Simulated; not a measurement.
## Geometry relaxation of Al₃GaAs₄ (part 1 of 2)

System: Al₃GaAs₄ (Cm, 8 atoms in the cell).
Method: DFT, r2SCAN, plane waves, PAW, no spin polarisation.

The structure was built on a prototype by a generator; it need not be a known phase. The geometry comes from this level: PBE. Figures and captions count atoms from 1; the log counts them from 0 in places.

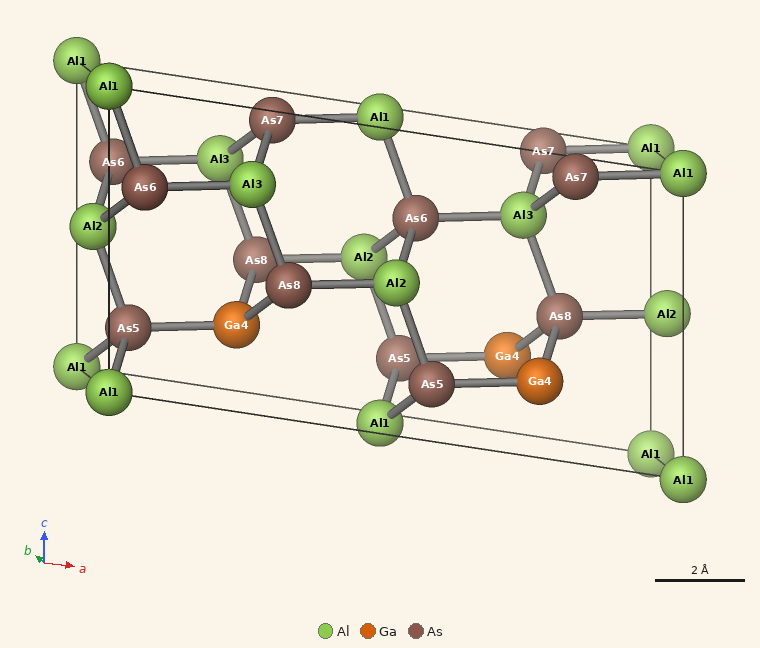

Fig. 1: The starting structure (ball-and-stick view of the cell 2 times as large as that of the calculation, set on its symmetry axes, seen slightly off an axis; atoms are numbered from 1 in the order of the input). Near neighbours in the crystal (not all of them lie inside the picture): Al has 4 As at 2.48 Å; Ga has 4 As at 2.49 Å; As has 3 Al at 2.48 Å and 1 Ga at 2.49 Å; As has 4 Al at 2.48 Å; As has 2 Al at 2.48 Å and 2 Ga at 2.49 Å.

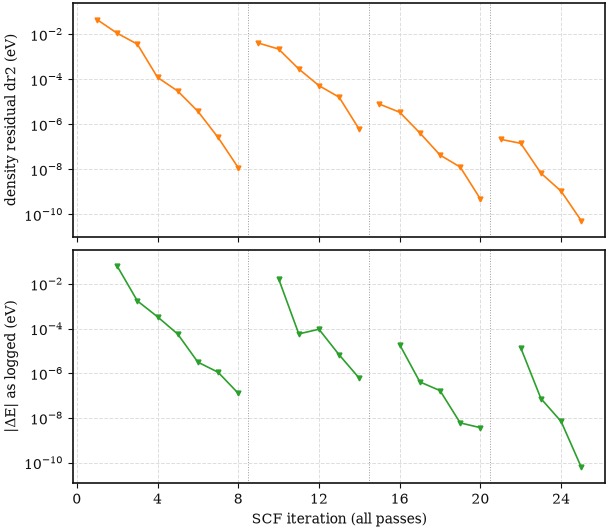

Fig. 2: Convergence of the self-consistent field: density residual dr2 and size of the energy change against the SCF iteration. The dotted lines part the SCF passes of the relaxation: geometry steps, rejected trials and re-solves on a re-selected basis. The passes take 8, 6, 6 and 5 iterations.

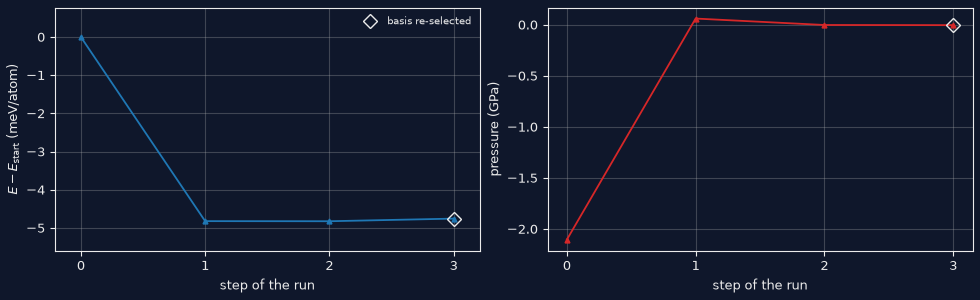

Fig. 3: Progress of the relaxation, step by step (the first geometry is step 0 here and step 1 in the log).

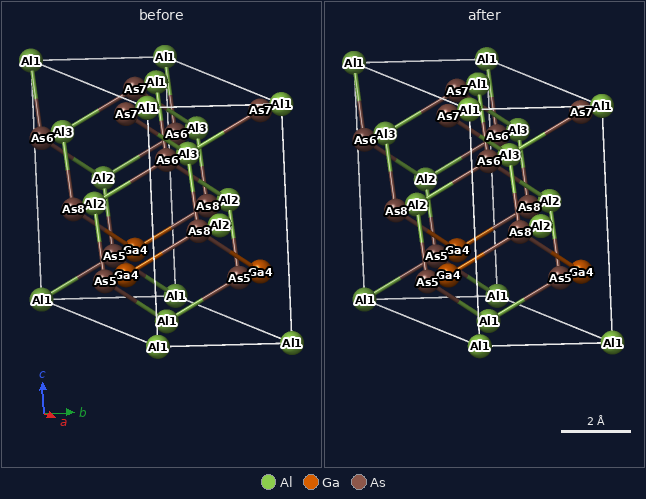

Fig. 4: Before (left) and after (right) the relaxation, at one scale (ball-and-stick view of the cell 2 times as large as that of the calculation, set on its symmetry axes, seen slightly off an axis). The largest move relative to the cell is that of As5, 0.006 Å. By element the largest moves are As 0.006 Å, Al 0.003 Å, Ga 0.001 Å. Cell: a 13.443 → 13.310 Å (−1.0 %), b 4.057 → 4.016 Å (−1.0 %), c 7.017 → 6.948 Å (−1.0 %). Volume −2.9 %. Distances before and after: Ga4–As5 2.490 → 2.459 Å, Al1–As5 2.480 → 2.456 Å. The space group stays Cm (No. 8). After 2 geometry steps the energy has fallen by 4.8 meV per atom. Largest force component: 0.054 eV/Å at the start, 0.0037 eV/Å at the end. Pressure: −2.10 GPa at the start and 0.00 GPa at the end. A last SCF at the same geometry on a re-selected plane-wave basis shifts the energy by +0.1 meV per atom. (Atoms are counted from 1 in the order of the input.)

The input and output of the run follow.

### Input file
```yaml
crystal:
  lattice:
    - [6.7212548215, -2.028734923, -0.0027974535]
    - [6.7212548215, 2.028734923, -0.0027974535]
    - [-1.2249235652, 0.0, 6.9092193784]
  atoms:
    - { symbol: Al, position: [9.16246e-05, 9.16246e-05, -6.32262e-05] }
    - { symbol: Al, position: [0.500318901, 0.500318901, 0.5001040522] }
    - { symbol: Al, position: [0.2497258724, 0.2497258724, 0.7503197554] }
    - { symbol: Ga, position: [0.749991074, 0.749991074, 0.2499605741] }
    - { symbol: As, position: [0.5618890752, 0.5618890752, 0.1871038784] }
    - { symbol: As, position: [0.0623770293, 0.0623770293, 0.6873938781] }
    - { symbol: As, position: [0.812643107, 0.812643107, 0.93642198] }
    - { symbol: As, position: [0.3129633164, 0.3129633164, 0.438759108] }
kpoints:
  mp_grid: { grid: [6, 6, 4] }
hamiltonian:
  xc: r2scan
scf:
  occupations: { method: fermi_dirac, width: 0.02 }
relax:
  f_tol: 0.005
  cell: {}
```

Run as:
```bash
dft run input.yaml --threads 4 --pin off --max-ram 6451MiB --backend cpu --events-out ev --progress --plain --runs-dir out
```

### What the program printed
```
Engine: dft, x86_64-unknown-linux-gnu
Pseudopotentials: kind: paw
Pseudopotential: Al, paw, valence charge 3, recommended cutoff 500 eV (meta_gga), Al.paw
Pseudopotential: Ga, paw, valence charge 13, recommended cutoff 500 eV (meta_gga), Ga.paw
Pseudopotential: As, paw, valence charge 15, recommended cutoff 500 eV (meta_gga), As.paw
Functional definition: r2SCAN
  parameter k0 = 0.174
  parameter k1 = 0.065
  parameter a1 = 4.9479
  exchange = r2scan_x(k0 = k0, k1 = k1, a1 = a1)
  correlation = r2scan_c
Crystal: 8 atoms, lattice volume = 188.409 Å³
Basis set: ecut = 500 eV, 4831 PW (Γ), exchange–correlation on 216×216×216 points (64 copies of the dense FFT grid, shifted against one another)
Bands: 50, of which v1, the nominal top of the filled ones, is band 41 counted from 1 (40 counted from 0)
Symmetry: 2 space group operations
Space group: Cm (ITA 8), of the structure as read, at distance tolerance 5.7e-5 Å
k-points: 47 of 144 (time reversal used)
Non-local potential: Al, projectors of the file, l = 0: 2, l = 1: 2, l = 2: 1
Non-local potential: Ga, projectors of the file, l = 0: 2, l = 1: 2, l = 2: 3, l = 3: 1
Non-local potential: As, projectors of the file, l = 0: 2, l = 1: 2, l = 2: 3, l = 3: 1
PAW form: soft (Blöchl's): semilocal exchange-correlation on the pseudo side does not see the compensation charge
PAW frozen core: Al, regenerated for the run's functional (the file was generated under x = pbe(κ = 0.804, μ = 0.2195149727645171), c = pbe(β = 0.06672455060314922))
PAW frozen core: Ga, regenerated for the run's functional (the file was generated under x = pbe(κ = 0.804, μ = 0.2195149727645171), c = pbe(β = 0.06672455060314922))
PAW frozen core: As, regenerated for the run's functional (the file was generated under x = pbe(κ = 0.804, μ = 0.2195149727645171), c = pbe(β = 0.06672455060314922))
PAW one-centre angular grid: Al, 302 points (default); XC on 160 Gauss nodes
PAW one-centre angular grid: Ga, 590 points (default); XC on 160 Gauss nodes
PAW one-centre angular grid: As, 590 points (default); XC on 160 Gauss nodes
Initial density: superposition of atomic densities (neutral atoms: chi_scale 0, normalization atom), corrected by the library's trained network
Initial wavefunctions: pseudopotential atomic-orbital guess
Functional: x = r2scan, c = r2scan; τ floored in thin density (d = 2e-4 eV/Å³)
SCF iter   1: F=—  HF=-24874.362922 eV  |F-HF|=—  |Δ(HF+E_count)|=         —  Δρ=4.83e-3  dr2=4.49e-2  dr2_τ=2.76e-2  ethr=1.77e-3  ⟨swp⟩=7.3  Hψ=9371  notcnv=0  defer=2
preconditioner: auto → Resta (q_TF=auto, 2.375 Å⁻¹)  ε∞=3.3  [insulator: Δε(μ)=1.639 eV  Ē_g=11.486 eV  σ=0.020 eV  W_gap=1.00  n_scr=44 (ndim 8)  ℏωp=17.5 eV  f_vac=0.025  D(μ)=0.00/eV (n_scr^D=0)  ε∞_Penn≈3.3]
SCF iter   2: F=—  HF=-24874.425856 eV  |F-HF|=—  |Δ(HF+E_count)|=   6.29e-2  Δρ=2.02e-3  dr2=1.11e-2  dr2_τ=9.59e-5  ethr=5.48e-5  ⟨swp⟩=3.0  Hψ=5182  notcnv=0  defer=158
SCF iter   3: F=—  HF=-24874.424114 eV  |F-HF|=—  |Δ(HF+E_count)|=   1.74e-3  Δρ=1.33e-3  dr2=3.63e-3  dr2_τ=2.71e-5  ethr=1.35e-5  ⟨swp⟩=2.0  Hψ=3444  notcnv=0  defer=111
automatic band count: iteration 3 solves 49 bands in place of 50: the levels show a gap, and the empty bands left out lie too high to hold charge; the band table lists the bands solved (type scf.n_extra_bands for more)
SCF iter   4: F=—  HF=-24874.423777 eV  |F-HF|=—  |Δ(HF+E_count)|=   3.37e-4  Δρ=2.73e-4  dr2=1.21e-4  dr2_τ=3.36e-6  ethr=4.43e-6  ⟨swp⟩=2.0  Hψ=3444  notcnv=0  defer=111
SCF iter   5: F=—  HF=-24874.423720 eV  |F-HF|=—  |Δ(HF+E_count)|=   5.68e-5  Δρ=1.22e-4  dr2=3.00e-5  dr2_τ=4.52e-7  ethr=1.47e-7  ⟨swp⟩=2.0  Hψ=4119  notcnv=0  defer=111
SCF iter   6: F=—  HF=-24874.423717 eV  |F-HF|=—  |Δ(HF+E_count)|=   3.14e-6  Δρ=3.59e-5  dr2=3.77e-6  dr2_τ=3.86e-8  ethr=3.66e-8  ⟨swp⟩=2.0  Hψ=3179  notcnv=0  defer=111
SCF iter   7: F=—  HF=-24874.423718 eV  |F-HF|=—  |Δ(HF+E_count)|=   1.11e-6  Δρ=9.58e-6  dr2=2.60e-7  dr2_τ=1.71e-9  ethr=4.60e-9  ⟨swp⟩=2.0  Hψ=2756  notcnv=0  defer=111
SCF iter   8: F=-24874.423718 eV  HF=-24874.423718 eV  |F-HF|=7.93e-10  |Δ(HF+E_count)|=   1.27e-7  Δρ=2.01e-6  dr2=1.18e-8  dr2_τ=1.47e-10  ethr=1.22e-10  ⟨swp⟩=4.1  Hψ=7826  notcnv=0
SCF 1 converged in 8 iterations: F = -24874.423718 eV  dr2 = 1.18e-8
  greatest PAW one-centre occupation: 0.999 electrons in one spin orbital (limit 2), on the As atom at site 7 (counted from 0), in its partial waves of l = 2
relax step   1: F+E_penalty+E_count = -24874.42371788 eV  Δ(F+E_penalty+E_count) = +0.000e0 eV  max|allowed force component| = 5.355e-2 eV/Å  Δτ_max = 0.0000 Å  P = -2.105 GPa  Ω = 188.409 Å³  (8 SCF iters, dr2 threshold 1.00e-7 eV, accepted)
Crystal: 8 atoms, lattice volume = 182.702 Å³
Basis set: ecut = 500 eV, 4669 PW (Γ), exchange–correlation on 216×216×216 points (64 copies of the dense FFT grid, shifted against one another)
Initial density: handed on by an earlier stage of this run
Initial wavefunctions: those handed on with the density
iter 1 solved again at ethr=5.02e-6 eV; its pass at ethr=3.10e-3 eV (dr2=4.12e-3 eV) is discarded
SCF iter   1: F=—  HF=-24874.445345 eV  |F-HF|=—  |Δ(HF+E_count)|=         —  Δρ=1.21e-3  dr2=4.06e-3  dr2_τ=4.13e-3  ethr=5.02e-6  ⟨swp⟩=2.2  Hψ=10788  notcnv=0
automatic band count: iteration 1 solves 48 bands in place of 50: the levels show a gap, and the empty bands left out lie too high to hold charge; the band table lists the bands solved (type scf.n_extra_bands for more)
preconditioner: auto → Resta (q_TF=auto, 2.387 Å⁻¹)  ε∞=3.5  [insulator: Δε(μ)=1.769 eV  Ē_g=11.180 eV  σ=0.020 eV  W_gap=1.00  n_scr=40 (ndim 8)  ℏωp=17.8 eV  f_vac=0.013  D(μ)=0.00/eV (n_scr^D=0)  ε∞_Penn≈3.5]
SCF iter   2: F=—  HF=-24874.462330 eV  |F-HF|=—  |Δ(HF+E_count)|=   1.70e-2  Δρ=8.96e-4  dr2=2.20e-3  dr2_τ=1.06e-5  ethr=4.95e-6  ⟨swp⟩=3.1  Hψ=3830  notcnv=0
SCF iter   3: F=—  HF=-24874.462388 eV  |F-HF|=—  |Δ(HF+E_count)|=   5.78e-5  Δρ=2.76e-4  dr2=2.87e-4  dr2_τ=4.52e-6  ethr=2.68e-6  ⟨swp⟩=2.0  Hψ=3474  notcnv=0
SCF iter   4: F=—  HF=-24874.462294 eV  |F-HF|=—  |Δ(HF+E_count)|=   9.35e-5  Δρ=1.97e-4  dr2=5.22e-5  dr2_τ=5.58e-7  ethr=3.49e-7  ⟨swp⟩=2.0  Hψ=3243  notcnv=0
SCF iter   5: F=—  HF=-24874.462288 eV  |F-HF|=—  |Δ(HF+E_count)|=   6.70e-6  Δρ=8.21e-5  dr2=1.60e-5  dr2_τ=7.84e-8  ethr=6.37e-8  ⟨swp⟩=2.0  Hψ=2491  notcnv=0
SCF iter   6: F=-24874.462288 eV  HF=-24874.462288 eV  |F-HF|=6.26e-7  |Δ(HF+E_count)|=   5.97e-7  Δρ=1.32e-5  dr2=5.89e-7  dr2_τ=1.30e-8  ethr=9.76e-10  ⟨swp⟩=3.1  Hψ=8262  notcnv=0
SCF 2 converged in 6 iterations: F = -24874.462288 eV  dr2 = 5.89e-7
relax step   2: F+E_penalty+E_count = -24874.46228759 eV  Δ(F+E_penalty+E_count) = -3.857e-2 eV  max|allowed force component| = 9.265e-3 eV/Å  Δτ_max = 0.0071 Å  P = +0.061 GPa  Ω = 182.702 Å³  energy of the carried Pulay correction = +5.908e-4 eV  (6 SCF iters, dr2 threshold 8.00e-7 eV, accepted)
```

The r2SCAN relaxation behind this (8 atoms in its input) took 2.9 min (wall time) on 4 threads of Intel Xeon at 2.5 GHz (Skylake/Cascade Lake), with a peak memory of 1.3 GiB. The host was shared with other jobs. The program was a development build.
